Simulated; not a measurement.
Molecular dynamics, with input and output: CH₄Cl₂OTi (part 1 of 3)

CH₄Cl₂OTi, computed with UKS LDA/def2-SVP.

It belongs to a series of runs on one base structure; here: dynamics from the highest image of the converged band. Figures and captions count atoms from 1; the log counts them from 0 in places.

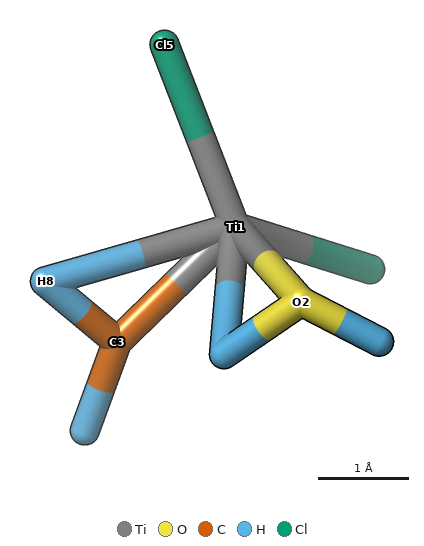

Fig. 1: The structure as given in the input (stick view, seen at a tilt; atoms are numbered from 1 in the order of the input). Sticks mark near contacts.

Input:
```yaml
crystal:
  periodic: [false, false, false]
  atoms:
    - { symbol: Ti, position_ang: [0.179124, 0.722977, 0.336553] }
    - { symbol: O, position_ang: [-0.961322, 0.329016, -1.270996] }
    - { symbol: C, position_ang: [0.596012, -1.060656, 0.374152] }
    - { symbol: H, position_ang: [-0.533443, -0.605701, -0.8244] }
    - { symbol: Cl, position_ang: [1.921003, 1.990506, -0.046912] }
    - { symbol: Cl, position_ang: [-1.275397, 1.219217, 1.86833] }
    - { symbol: H, position_ang: [-1.925355, 0.426123, -1.128272] }
    - { symbol: H, position_ang: [1.616172, -0.953818, -0.086223] }
    - { symbol: H, position_ang: [0.383204, -2.067664, 0.777768] }
magnetization:
  spin_polarized: true
basis:
  gaussian: { orbitals: def2-SVP }
hamiltonian:
  xc: lda
md:
  timestep: 0.5
  n_steps: 200
  ensemble: nve
  temperature: 300.0
  initial_velocities: maxwell_boltzmann
  seed: 10128
```

Run on 4 threads of Arm Neoverse N1, 16 GiB of memory available, shared host.

Run as:
```bash
dft run input.yaml --threads 4 --pin off --max-ram 5120MiB --backend cpu --events-out ev --progress --plain --runs-dir out
```

The program's output:
```
Engine: dft, aarch64-unknown-linux-gnu
Functional definition: SPW92
  exchange = slater_x
  correlation = pw_c
1303 factors; their error is unknown
mean field evaluation 1: about -51123.8436 eV, gradient 5.7e1 eV
mean field evaluation 2: about -51024.3219 eV, gradient 1.4e2 eV
mean field evaluation 4: about -51105.5283 eV, gradient 9.6e1 eV
mean field evaluation 8: about -51138.7795 eV, gradient 1.1e-1 eV
mean field -51138.77957330 eV, -1879.3154862091 hartree, gradient 1.1e-5 eV, S^2 0.000000; 0 other end points of the search recorded, 0 dependent functions left out
the calculation of the forces begins
reference -51138.77966797 eV, -1879.3154896880 hartree; 37, 37 occupied and 78, 78 virtual orbitals, 1303 factors
md step     0: t =     0.00 fs  T =   300.0 K  F+E_penalty+E_count = -51138.77957330 eV  E_kin = 0.271446 eV  conserved = -51138.50812730 eV  (50 SCF iters)
these checks for a lower state are left out or cut short: starts, cluster_reference, orbital_swaps, neighbouring_geometries, increment
1303 factors; their error is unknown
mean field evaluation 16: about -51138.7765 eV, gradient 4.9e-5 eV
mean field -51138.77651035 eV, -1879.3153736477 hartree, gradient 2.3e-5 eV, S^2 0.000000; 0 other end points of the search recorded, 0 dependent functions left out
the calculation of the forces begins
reference -51138.77660510 eV, -1879.3153771297 hartree; 37, 37 occupied and 78, 78 virtual orbitals, 1303 factors
md step     1: t =     0.50 fs  T =   296.7 K  F+E_penalty+E_count = -51138.77651035 eV  E_kin = 0.268436 eV  conserved = -51138.50807426 eV  (35 SCF iters)
[... from here on the SCF iterations and repeated set-up lines of each step are left out, up to the last step ...]
md step     2: t =     1.00 fs  T =   287.2 K  F+E_penalty+E_count = -51138.76772980 eV  E_kin = 0.259832 eV  conserved = -51138.50789821 eV  (35 SCF iters)
md step     3: t =     1.50 fs  T =   274.5 K  F+E_penalty+E_count = -51138.75602233 eV  E_kin = 0.248373 eV  conserved = -51138.50764887 eV  (35 SCF iters)
md step     4: t =     2.00 fs  T =   262.9 K  F+E_penalty+E_count = -51138.74528001 eV  E_kin = 0.237865 eV  conserved = -51138.50741489 eV  (35 SCF iters)
md step     5: t =     2.50 fs  T =   256.2 K  F+E_penalty+E_count = -51138.73912486 eV  E_kin = 0.231837 eV  conserved = -51138.50728835 eV  (34 SCF iters)
md step     6: t =     3.00 fs  T =   256.6 K  F+E_penalty+E_count = -51138.73950944 eV  E_kin = 0.232190 eV  conserved = -51138.50731902 eV  (34 SCF iters)
md step     7: t =     3.50 fs  T =   263.6 K  F+E_penalty+E_count = -51138.74596286 eV  E_kin = 0.238475 eV  conserved = -51138.50748765 eV  (34 SCF iters)
md step     8: t =     4.00 fs  T =   274.3 K  F+E_penalty+E_count = -51138.75587587 eV  E_kin = 0.248159 eV  conserved = -51138.50771728 eV  (35 SCF iters)
md step     9: t =     4.50 fs  T =   284.9 K  F+E_penalty+E_count = -51138.76566983 eV  E_kin = 0.257758 eV  conserved = -51138.50791222 eV  (33 SCF iters)
md step    10: t =     5.00 fs  T =   292.1 K  F+E_penalty+E_count = -51138.77226149 eV  E_kin = 0.264260 eV  conserved = -51138.50800099 eV  (34 SCF iters)
md step    11: t =     5.50 fs  T =   294.2 K  F+E_penalty+E_count = -51138.77417789 eV  E_kin = 0.266219 eV  conserved = -51138.50795937 eV  (33 SCF iters)
md step    12: t =     6.00 fs  T =   291.9 K  F+E_penalty+E_count = -51138.77196397 eV  E_kin = 0.264156 eV  conserved = -51138.50780758 eV  (35 SCF iters)
md step    13: t =     6.50 fs  T =   287.7 K  F+E_penalty+E_count = -51138.76790168 eV  E_kin = 0.260309 eV  conserved = -51138.50759238 eV  (35 SCF iters)
md step    14: t =     7.00 fs  T =   285.1 K  F+E_penalty+E_count = -51138.76530235 eV  E_kin = 0.257936 eV  conserved = -51138.50736596 eV  (35 SCF iters)
md step    15: t =     7.50 fs  T =   287.9 K  F+E_penalty+E_count = -51138.76769473 eV  E_kin = 0.260525 eV  conserved = -51138.50716966 eV  (35 SCF iters)
md step    16: t =     8.00 fs  T =   299.7 K  F+E_penalty+E_count = -51138.77816488 eV  E_kin = 0.271138 eV  conserved = -51138.50702666 eV  (33 SCF iters)
md step    17: t =     8.50 fs  T =   322.8 K  F+E_penalty+E_count = -51138.79898024 eV  E_kin = 0.292038 eV  conserved = -51138.50694206 eV  (34 SCF iters)
md step    18: t =     9.00 fs  T =   358.7 K  F+E_penalty+E_count = -51138.83151041 eV  E_kin = 0.324604 eV  conserved = -51138.50690664 eV  (34 SCF iters)
md step    19: t =     9.50 fs  T =   408.3 K  F+E_penalty+E_count = -51138.87637447 eV  E_kin = 0.369467 eV  conserved = -51138.50690771 eV  (34 SCF iters)
md step    20: t =    10.00 fs  T =   471.6 K  F+E_penalty+E_count = -51138.93367934 eV  E_kin = 0.426741 eV  conserved = -51138.50693847 eV  (34 SCF iters)
md step    21: t =    10.50 fs  T =   548.4 K  F+E_penalty+E_count = -51139.00318960 eV  E_kin = 0.496177 eV  conserved = -51138.50701238 eV  (33 SCF iters)
md step    22: t =    11.00 fs  T =   637.7 K  F+E_penalty+E_count = -51139.08420948 eV  E_kin = 0.577027 eV  conserved = -51138.50718245 eV  (33 SCF iters)
md step    23: t =    11.50 fs  T =   737.5 K  F+E_penalty+E_count = -51139.17489729 eV  E_kin = 0.667336 eV  conserved = -51138.50756099 eV  (33 SCF iters)
md step    24: t =    12.00 fs  T =   842.6 K  F+E_penalty+E_count = -51139.27075250 eV  E_kin = 0.762434 eV  conserved = -51138.50831845 eV  (34 SCF iters)
md step    25: t =    12.50 fs  T =   942.4 K  F+E_penalty+E_count = -51139.36234279 eV  E_kin = 0.852722 eV  conserved = -51138.50962040 eV  (33 SCF iters)
md step    26: t =    13.00 fs  T =  1018.9 K  F+E_penalty+E_count = -51139.43332314 eV  E_kin = 0.921894 eV  conserved = -51138.51142871 eV  (34 SCF iters)
md step    27: t =    13.50 fs  T =  1048.4 K  F+E_penalty+E_count = -51139.46173919 eV  E_kin = 0.948588 eV  conserved = -51138.51315103 eV  (33 SCF iters)
md step    28: t =    14.00 fs  T =  1012.4 K  F+E_penalty+E_count = -51139.42946209 eV  E_kin = 0.916063 eV  conserved = -51138.51339893 eV  (25 SCF iters)
md step    29: t =    14.50 fs  T =   918.8 K  F+E_penalty+E_count = -51139.34204006 eV  E_kin = 0.831349 eV  conserved = -51138.51069129 eV  (34 SCF iters)
md step    30: t =    15.00 fs  T =   819.3 K  F+E_penalty+E_count = -51139.24706075 eV  E_kin = 0.741361 eV  conserved = -51138.50569978 eV  (34 SCF iters)
md step    31: t =    15.50 fs  T =   793.3 K  F+E_penalty+E_count = -51139.22028969 eV  E_kin = 0.717783 eV  conserved = -51138.50250671 eV  (33 SCF iters)
md step    32: t =    16.00 fs  T =   887.4 K  F+E_penalty+E_count = -51139.30757048 eV  E_kin = 0.802981 eV  conserved = -51138.50458996 eV  (32 SCF iters)
md step    33: t =    16.50 fs  T =  1070.3 K  F+E_penalty+E_count = -51139.47839917 eV  E_kin = 0.968441 eV  conserved = -51138.50995830 eV  (32 SCF iters)
md step    34: t =    17.00 fs  T =  1258.5 K  F+E_penalty+E_count = -51139.65273783 eV  E_kin = 1.138750 eV  conserved = -51138.51398782 eV  (33 SCF iters)
md step    35: t =    17.50 fs  T =  1382.3 K  F+E_penalty+E_count = -51139.76549955 eV  E_kin = 1.250731 eV  conserved = -51138.51476880 eV  (33 SCF iters)
md step    36: t =    18.00 fs  T =  1419.2 K  F+E_penalty+E_count = -51139.79745553 eV  E_kin = 1.284148 eV  conserved = -51138.51330750 eV  (33 SCF iters)
md step    37: t =    18.50 fs  T =  1385.1 K  F+E_penalty+E_count = -51139.76440150 eV  E_kin = 1.253233 eV  conserved = -51138.51116844 eV  (33 SCF iters)
md step    38: t =    19.00 fs  T =  1310.6 K  F+E_penalty+E_count = -51139.69516208 eV  E_kin = 1.185897 eV  conserved = -51138.50926488 eV  (33 SCF iters)
md step    39: t =    19.50 fs  T =  1226.0 K  F+E_penalty+E_count = -51139.61723273 eV  E_kin = 1.109349 eV  conserved = -51138.50788346 eV  (33 SCF iters)
md step    40: t =    20.00 fs  T =  1154.3 K  F+E_penalty+E_count = -51139.55144323 eV  E_kin = 1.044442 eV  conserved = -51138.50700084 eV  (33 SCF iters)
md step    41: t =    20.50 fs  T =  1110.8 K  F+E_penalty+E_count = -51139.51154951 eV  E_kin = 1.005044 eV  conserved = -51138.50650502 eV  (33 SCF iters)
md step    42: t =    21.00 fs  T =  1104.3 K  F+E_penalty+E_count = -51139.50549795 eV  E_kin = 0.999208 eV  conserved = -51138.50629002 eV  (33 SCF iters)
md step    43: t =    21.50 fs  T =  1138.9 K  F+E_penalty+E_count = -51139.53681299 eV  E_kin = 1.030526 eV  conserved = -51138.50628723 eV  (33 SCF iters)
md step    44: t =    22.00 fs  T =  1214.7 K  F+E_penalty+E_count = -51139.60553924 eV  E_kin = 1.099063 eV  conserved = -51138.50647586 eV  (25 SCF iters)
md step    45: t =    22.50 fs  T =  1328.1 K  F+E_penalty+E_count = -51139.70854730 eV  E_kin = 1.201661 eV  conserved = -51138.50688583 eV  (33 SCF iters)
md step    46: t =    23.00 fs  T =  1471.6 K  F+E_penalty+E_count = -51139.83913444 eV  E_kin = 1.331532 eV  conserved = -51138.50760212 eV  (33 SCF iters)
md step    47: t =    23.50 fs  T =  1632.5 K  F+E_penalty+E_count = -51139.98589812 eV  E_kin = 1.477143 eV  conserved = -51138.50875553 eV  (34 SCF iters)
md step    48: t =    24.00 fs  T =  1791.1 K  F+E_penalty+E_count = -51140.13107979 eV  E_kin = 1.620602 eV  conserved = -51138.51047799 eV  (34 SCF iters)
md step    49: t =    24.50 fs  T =  1919.1 K  F+E_penalty+E_count = -51140.24920935 eV  E_kin = 1.736455 eV  conserved = -51138.51275479 eV  (34 SCF iters)
md step    50: t =    25.00 fs  T =  1981.9 K  F+E_penalty+E_count = -51140.30840510 eV  E_kin = 1.793295 eV  conserved = -51138.51510988 eV  (34 SCF iters)
md step    51: t =    25.50 fs  T =  1948.1 K  F+E_penalty+E_count = -51140.27892183 eV  E_kin = 1.762707 eV  conserved = -51138.51621474 eV  (33 SCF iters)
md step    52: t =    26.00 fs  T =  1812.0 K  F+E_penalty+E_count = -51140.15364803 eV  E_kin = 1.639540 eV  conserved = -51138.51410838 eV  (35 SCF iters)
md step    53: t =    26.50 fs  T =  1620.7 K  F+E_penalty+E_count = -51139.97470903 eV  E_kin = 1.466432 eV  conserved = -51138.50827739 eV  (34 SCF iters)
md step    54: t =    27.00 fs  T =  1472.9 K  F+E_penalty+E_count = -51139.83518105 eV  E_kin = 1.332723 eV  conserved = -51138.50245755 eV  (32 SCF iters)
md step    55: t =    27.50 fs  T =  1458.5 K  F+E_penalty+E_count = -51139.82192608 eV  E_kin = 1.319643 eV  conserved = -51138.50228285 eV  (32 SCF iters)
md step    56: t =    28.00 fs  T =  1580.4 K  F+E_penalty+E_count = -51139.93787025 eV  E_kin = 1.430020 eV  conserved = -51138.50785012 eV  (32 SCF iters)
md step    57: t =    28.50 fs  T =  1753.9 K  F+E_penalty+E_count = -51140.10062164 eV  E_kin = 1.586995 eV  conserved = -51138.51362696 eV  (33 SCF iters)
md step    58: t =    29.00 fs  T =  1881.9 K  F+E_penalty+E_count = -51140.21863793 eV  E_kin = 1.702801 eV  conserved = -51138.51583725 eV  (33 SCF iters)
md step    59: t =    29.50 fs  T =  1916.3 K  F+E_penalty+E_count = -51140.24883263 eV  E_kin = 1.733931 eV  conserved = -51138.51490166 eV  (33 SCF iters)
md step    60: t =    30.00 fs  T =  1860.6 K  F+E_penalty+E_count = -51140.19618087 eV  E_kin = 1.683483 eV  conserved = -51138.51269791 eV  (26 SCF iters)
md step    61: t =    30.50 fs  T =  1743.8 K  F+E_penalty+E_count = -51140.08834640 eV  E_kin = 1.577839 eV  conserved = -51138.51050699 eV  (33 SCF iters)
md step    62: t =    31.00 fs  T =  1599.4 K  F+E_penalty+E_count = -51139.95595276 eV  E_kin = 1.447163 eV  conserved = -51138.50879022 eV  (33 SCF iters)
md step    63: t =    31.50 fs  T =  1455.2 K  F+E_penalty+E_count = -51139.82430146 eV  E_kin = 1.316725 eV  conserved = -51138.50757672 eV  (33 SCF iters)
md step    64: t =    32.00 fs  T =  1331.9 K  F+E_penalty+E_count = -51139.71191631 eV  E_kin = 1.205153 eV  conserved = -51138.50676364 eV  (34 SCF iters)
md step    65: t =    32.50 fs  T =  1243.6 K  F+E_penalty+E_count = -51139.63151134 eV  E_kin = 1.125259 eV  conserved = -51138.50625199 eV  (33 SCF iters)
md step    66: t =    33.00 fs  T =  1199.4 K  F+E_penalty+E_count = -51139.59120181 eV  E_kin = 1.085218 eV  conserved = -51138.50598418 eV  (33 SCF iters)
md step    67: t =    33.50 fs  T =  1203.9 K  F+E_penalty+E_count = -51139.59523909 eV  E_kin = 1.089290 eV  conserved = -51138.50594914 eV  (32 SCF iters)
md step    68: t =    34.00 fs  T =  1257.7 K  F+E_penalty+E_count = -51139.64412682 eV  E_kin = 1.137949 eV  conserved = -51138.50617743 eV  (32 SCF iters)
md step    69: t =    34.50 fs  T =  1356.5 K  F+E_penalty+E_count = -51139.73416429 eV  E_kin = 1.227430 eV  conserved = -51138.50673465 eV  (35 SCF iters)
md step    70: t =    35.00 fs  T =  1490.7 K  F+E_penalty+E_count = -51139.85652674 eV  E_kin = 1.348818 eV  conserved = -51138.50770911 eV  (33 SCF iters)
md step    71: t =    35.50 fs  T =  1643.3 K  F+E_penalty+E_count = -51139.99610943 eV  E_kin = 1.486933 eV  conserved = -51138.50917634 eV  (34 SCF iters)
md step    72: t =    36.00 fs  T =  1790.0 K  F+E_penalty+E_count = -51140.13073645 eV  E_kin = 1.619633 eV  conserved = -51138.51110369 eV  (33 SCF iters)
md step    73: t =    36.50 fs  T =  1899.9 K  F+E_penalty+E_count = -51140.23223946 eV  E_kin = 1.719093 eV  conserved = -51138.51314672 eV  (33 SCF iters)
md step    74: t =    37.00 fs  T =  1942.8 K  F+E_penalty+E_count = -51140.27231971 eV  E_kin = 1.757918 eV  conserved = -51138.51440200 eV  (33 SCF iters)
md step    75: t =    37.50 fs  T =  1904.0 K  F+E_penalty+E_count = -51140.23629838 eV  E_kin = 1.722815 eV  conserved = -51138.51348308 eV  (33 SCF iters)
md step    76: t =    38.00 fs  T =  1804.2 K  F+E_penalty+E_count = -51140.14220811 eV  E_kin = 1.632503 eV  conserved = -51138.50970522 eV  (25 SCF iters)
md step    77: t =    38.50 fs  T =  1704.8 K  F+E_penalty+E_count = -51140.04759328 eV  E_kin = 1.542560 eV  conserved = -51138.50503332 eV  (33 SCF iters)
md step    78: t =    39.00 fs  T =  1675.4 K  F+E_penalty+E_count = -51140.01946933 eV  E_kin = 1.515961 eV  conserved = -51138.50350852 eV  (33 SCF iters)
md step    79: t =    39.50 fs  T =  1738.0 K  F+E_penalty+E_count = -51140.07918014 eV  E_kin = 1.572567 eV  conserved = -51138.50661363 eV  (32 SCF iters)
md step    80: t =    40.00 fs  T =  1847.4 K  F+E_penalty+E_count = -51140.18277929 eV  E_kin = 1.671532 eV  conserved = -51138.51124738 eV  (32 SCF iters)
md step    81: t =    40.50 fs  T =  1932.2 K  F+E_penalty+E_count = -51140.26219792 eV  E_kin = 1.748306 eV  conserved = -51138.51389182 eV  (34 SCF iters)
md step    82: t =    41.00 fs  T =  1946.2 K  F+E_penalty+E_count = -51140.27479311 eV  E_kin = 1.760931 eV  conserved = -51138.51386235 eV  (34 SCF iters)
md step    83: t =    41.50 fs  T =  1883.2 K  F+E_penalty+E_count = -51140.21624558 eV  E_kin = 1.703931 eV  conserved = -51138.51231427 eV  (34 SCF iters)
md step    84: t =    42.00 fs  T =  1763.6 K  F+E_penalty+E_count = -51140.10621177 eV  E_kin = 1.595781 eV  conserved = -51138.51043088 eV  (34 SCF iters)
md step    85: t =    42.50 fs  T =  1616.3 K  F+E_penalty+E_count = -51139.97129088 eV  E_kin = 1.462473 eV  conserved = -51138.50881759 eV  (34 SCF iters)
md step    86: t =    43.00 fs  T =  1467.4 K  F+E_penalty+E_count = -51139.83540645 eV  E_kin = 1.327764 eV  conserved = -51138.50764237 eV  (35 SCF iters)
md step    87: t =    43.50 fs  T =  1337.0 K  F+E_penalty+E_count = -51139.71660333 eV  E_kin = 1.209730 eV  conserved = -51138.50687328 eV  (35 SCF iters)
md step    88: t =    44.00 fs  T =  1238.5 K  F+E_penalty+E_count = -51139.62704602 eV  E_kin = 1.120623 eV  conserved = -51138.50642321 eV  (34 SCF iters)
md step    89: t =    44.50 fs  T =  1180.2 K  F+E_penalty+E_count = -51139.57405512 eV  E_kin = 1.067842 eV  conserved = -51138.50621302 eV  (33 SCF iters)
```

Time and hardware: the LDA/def2-SVP dynamics run behind this (9 atoms in its input) took 7.2 min on 4 threads of Arm Neoverse N1. The machine was shared with other jobs. The program was a development build.
